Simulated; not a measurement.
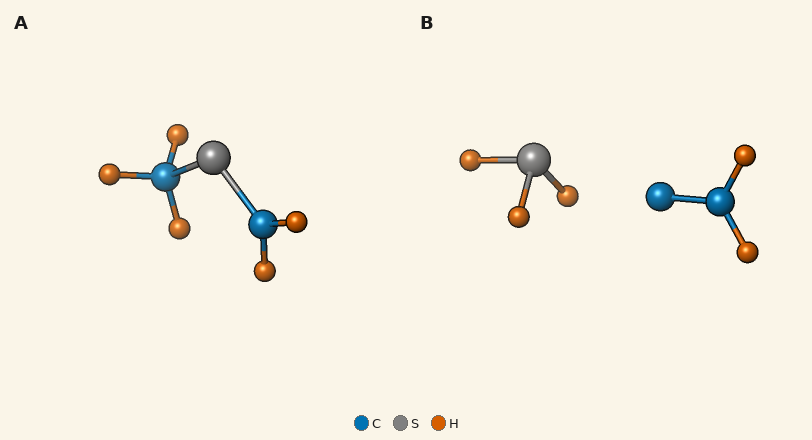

2 stationary structures of one formula. Charge +1, singlet. Geometries: PBE0-D4/def2-TZVP. Electronic energies: ωB97M-V/def2-TZVPP, without zero-point energy. No frequency run is at hand to confirm each as a minimum. Each is one conformer, not always the lowest.

### Which structure is the most stable?

A is lowest (Cs); B lies 352.6 kJ/mol above it.

Give E(B) − E(A) in kJ/mol at these levels too: PBE-D4/def2-TZVPP; r2SCAN-D4/def2-TZVPP; B3LYP-D4/def2-TZVPP; PBE0-D4/def2-TZVP; ωB97M-V/def2-TZVPP; PBE0-D4/def2-TZVPP; RHF-CCSD(T) (frozen core)/def2-TZVPP.

```json
{"level": "PBE-D4/def2-TZVPP", "E(B) − E(A) (kJ/mol)": "+371.5"}
{"level": "r2SCAN-D4/def2-TZVPP", "E(B) − E(A) (kJ/mol)": "+375.1"}
{"level": "B3LYP-D4/def2-TZVPP", "E(B) − E(A) (kJ/mol)": "+353.7"}
{"level": "PBE0-D4/def2-TZVP", "E(B) − E(A) (kJ/mol)": "+378.1"}
{"level": "ωB97M-V/def2-TZVPP", "E(B) − E(A) (kJ/mol)": "+352.6"}
{"level": "PBE0-D4/def2-TZVPP", "E(B) − E(A) (kJ/mol)": "+377.3"}
{"level": "RHF-CCSD(T) (frozen core)/def2-TZVPP", "E(B) − E(A) (kJ/mol)": "+357.2"}
```

Run times: 14 timed runs behind this (inputs of 8 atoms) took 1.4 to 32 s of wall time each (median 2.9 s), on 2 threads of Arm Neoverse V2. Of these: PBE-D4/def2-TZVPP (2 runs), 1.4 s each; PBE0-D4/def2-TZVP relaxation, 32 s. This isn't a like-for-like benchmark. The hosts were shared, and the program was a development build.
